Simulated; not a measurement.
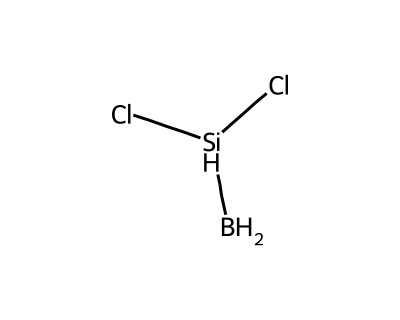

Structural formula above. The geometry was computed by an optimisation with PBE0-D4/def2-TZVP. No frequency run is at hand to confirm it as a minimum.

Describe the 3D structure.

Formula BCl2H3Si. Its SMILES string is `B[SiH](Cl)Cl`. It has no ring. Among its groups: Si–H bond, B–H bond. The point group is Cs. Coordination: 1 B trigonal planar; 1 Si tetrahedral.

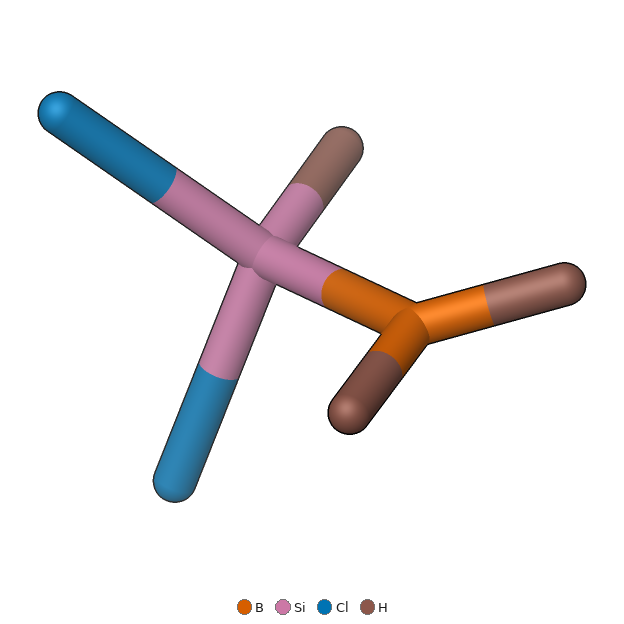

Run time: the PBE0-D4/def2-TZVP relaxation behind this (7 atoms in its input) took 25 s (wall time) on 2 threads of Intel Xeon Platinum 8488C. The host was shared, so the time is rough. The program was a development build.
